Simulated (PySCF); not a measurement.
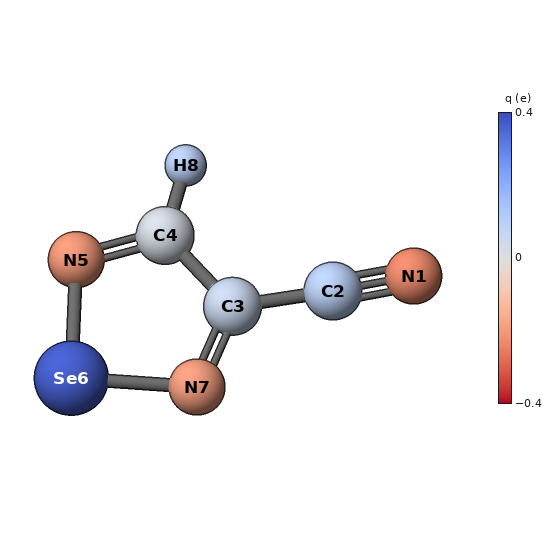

Atoms are coloured by their Hirshfeld charges. The geometry was computed by an optimisation with PBE0-D3(BJ)/def2-SVP. No frequency run is at hand to confirm it as a minimum. Method: PBE0/pcSseg-1 in chloroform (IEF-PCM) (PySCF 2.14.0).

List the Hirshfeld charges.

```
atom  value (e)
  N1      −0.22
  C2       0.09
  C3       0.05
  C4       0.02
  N5      −0.20
 Se6       0.36
  N7      −0.19
  H8       0.09
```

The PBE0/pcSseg-1 NMR shielding run behind this (8 atoms in its input) took 12 s of wall time on one thread (processor not recorded).
